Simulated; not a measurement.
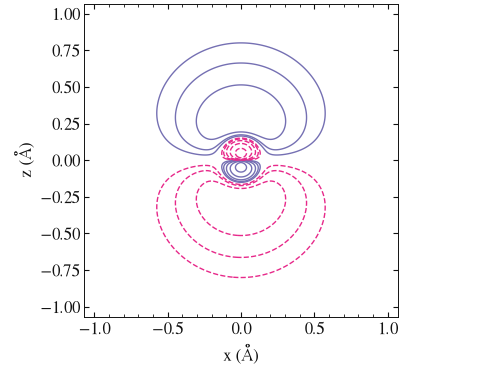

Fig. 1: One occupied orbital of down spin is shown. In the xz plane through the nucleus, contours of ψ are drawn, solid for positive and dashed for negative values, each about twice the one before. (1 bohr = 0.529 Å.) The radial function comes from the spherical calculation and is multiplied by a real spherical harmonic; the overall sign is chosen so that the largest lobe of P(r) is positive. It is 3p(z) of down spin. It has the nodal plane xy and 1 radial node, at r = 0.298 bohr. The outermost maximum of P² lies at 0.706 bohr, ⟨r⟩ = 0.825 bohr, 90 % of the charge lies within 1.25 bohr, and the eigenvalue is −125.9 eV, with 3 electrons in the shell for this spin.

**Fe⁴⁺: atomic calculation**

The iron ion Fe⁴⁺ in the configuration [Ne] 3s1 3p6 3d4 4d1 (high spin). Computed at this level: non-relativistic Kohn-Sham, r2SCAN, spin-polarised, spherical densities, point nucleus (the in-house radial solver).

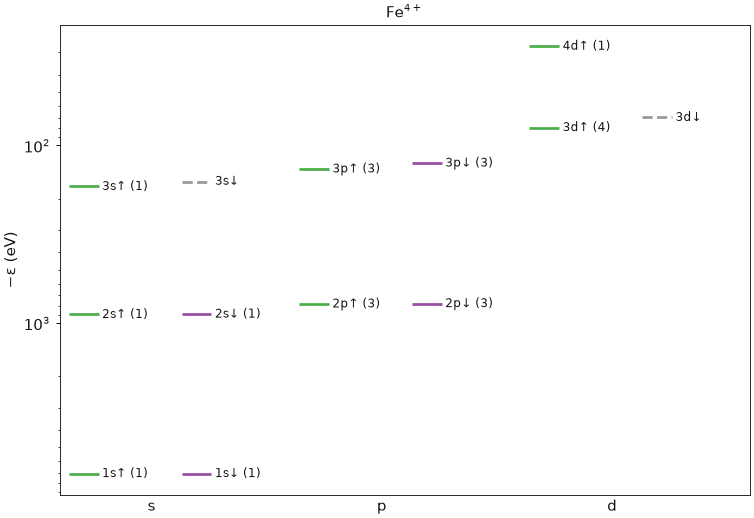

Fig. 2: The occupied levels and a few empty ones, on a logarithmic scale of binding energy, are drawn by angular momentum (occupations in brackets, up spins at the left of each column and down spins at the right, empty levels dashed). The highest occupied level is 4d up at −27.7 eV. The highest 7 occupied levels, from the top down, are 4d up (−27.7 eV), 3d up (−79.4 eV), 3p down (−125.9 eV), 3p up (−135.9 eV), 3s up (−170.4 eV), 2p down (−778.2 eV), 2p up (−781.5 eV). The lowest empty level drawn is 3s down at −160.2 eV. The largest exchange splitting (down less up) among the shells drawn in both spins is that of 3s, 10.2 eV. The order isn't aufbau: the empty 3s down and 3d down levels lie under the highest occupied one.

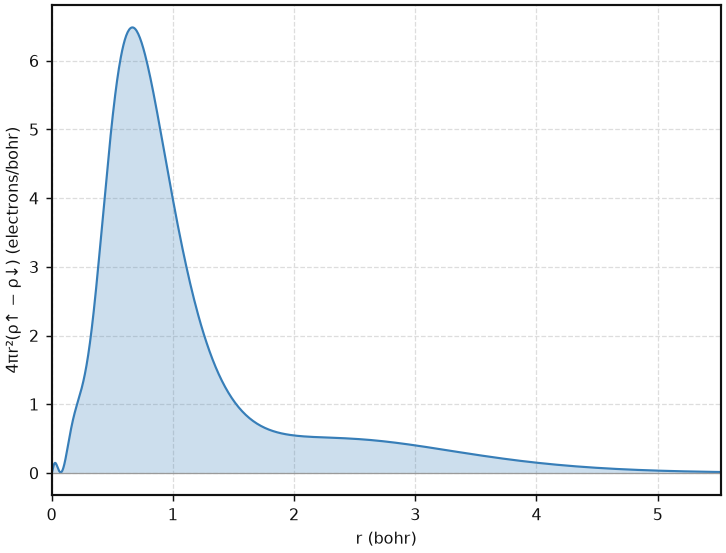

Fig. 3: The radial spin density. The curve integrates to 6 unpaired electrons, held by 3s (+1), 3d (+4) and 4d (+1). Its largest value, 6.48 electrons/bohr, lies near r = 0.66 bohr. Regions of the opposite sign are negligible. At the nucleus the spin density is 75.4 bohr⁻³.

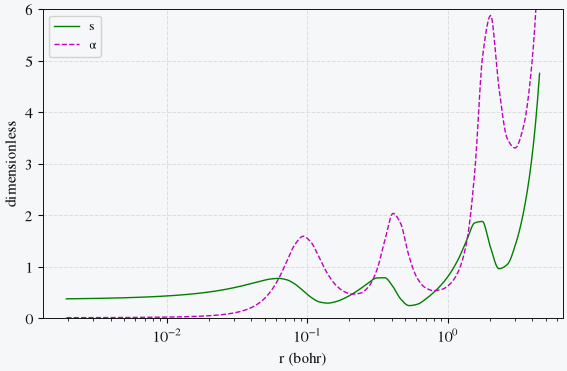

Fig. 4: The reduced density gradient s and the kinetic indicator α = (τ − τW)/τunif, the ingredients of GGAs and meta-GGAs. s starts near 0.38 at the inner end, has maxima between the shells at r = 0.063 bohr (0.78), 0.36 bohr (0.79) and 1.8 bohr (1.88), and grows in the tail, to 4.8 at 4.5 bohr. α peaks at r = 0.094 bohr (1.6), 0.41 bohr (2.0) and 2.0 bohr (5.9), where shells overlap, and is small where one s orbital dominates. In the tail α rises again, to 7.4 at the end, as it does where the highest occupied level has l > 0.

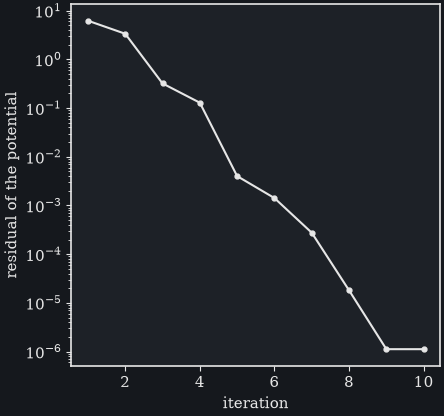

Fig. 5: Convergence: residual of the potential against the iteration. The residual falls almost steadily, with no more than small rises or pauses. It goes from 6.2 to 1.1×10⁻⁶ in 10 steps.

These pictures come from the run below.

**Input file**
```
Z 26
configuration [Ne] 3s1 3p6 3d4 4d1
relativity non-relativistic
functional r2scan,r2scan
spin polarised
nucleus point
```

Energies in input and log are in hartree, lengths in bohr.

Launched within a batch (the task file carries these settings):
```bash
python <driver script> task.json out
```

**Output**
```
1s      1   1.0000        -258.59014096
2s      1   1.0000         -32.89045294
2p      1   3.0000         -28.71979039
3s      1   1.0000          -6.26150908
3p      1   3.0000          -4.99307814
3d      1   4.0000          -2.91675177
4d      1   1.0000          -1.01649738
1s      2   1.0000        -258.56831369
2s      2   1.0000         -32.74126297
2p      2   3.0000         -28.59953892
3s      2   0.0000          -5.88838170
3p      2   3.0000          -4.62693166
3d      2   0.0000          -2.55862111
4d      2   0.0000          -0.86931328
Etot -1254.8349522152823
Ekin 1253.9892997056104
Encl -2928.068799853462
Eh 472.38338558719363
Exc -53.13883765462393
err 1.1185191639603026e-06
it 10
```

**Orbitals**

```tsv
orbital	occupation	energy (eV)	⟨r⟩ (bohr)	outer maximum (bohr)
1s up	1	−7036.6	0.05915	0.0390
1s down	1	−7036.0	0.05916	0.0390
2s up	1	−894.995	0.2697	0.225
2s down	1	−890.935	0.2690	0.225
2p up	3	−781.505	0.2368	0.181
2p down	3	−778.233	0.2360	0.181
3s up	1	−170.384	0.7880	0.696
3s down	0	−160.231	0.7991	0.701
3p up	3	−135.869	0.8110	0.700
3p down	3	−125.905	0.8248	0.706
3d up	4	−79.369	0.8583	0.658
3d down	0	−69.624	0.8852	0.666
4d up	1	−27.660	2.738	2.50
```

**Slater integrals of the outer shells (hartree)**

| integral | value |
| --- | --- |
| F0(4d,4d) | 0.3280 |
| F2(4d,4d) | 0.1734 |
| F4(4d,4d) | 0.1174 |
| F0(4d,3d) | 0.4305 |
| F2(4d,3d) | 0.0913 |
| F4(4d,3d) | 0.0414 |
| G0(4d,3d) | 0.0329 |
| G2(4d,3d) | 0.0363 |
| G4(4d,3d) | 0.0271 |
| F0(4d,3p) | 0.4320 |
| F2(4d,3p) | 0.0844 |
| G1(4d,3p) | 0.0280 |
| G3(4d,3p) | 0.0241 |
| F0(4d,3s) | 0.4333 |
| G2(4d,3s) | 0.0257 |
| F0(3d,3d) | 1.0630 |
| F2(3d,3d) | 0.5160 |
| F4(3d,3d) | 0.3262 |
| F0(3d,3p) | 1.0824 |
| F2(3d,3p) | 0.5282 |

**Key numbers**

```tsv
quantity	value
outcome	converged
total energy	−1254.8350 hartree
kinetic energy	1253.9893 hartree
electron–nucleus energy	−2928.0688 hartree
Hartree energy	472.383386 hartree
exchange–correlation energy	−53.138838 hartree
radius at density 0.001 e/bohr³	3.83 bohr
SCF iterations	10
hardware	1 thread of Arm Neoverse V2, 23 GiB of memory available, shared host
```

Cost: the run behind this took 0.1 s of wall time on one thread of Arm Neoverse V2. The machine was shared, so the time is rough.
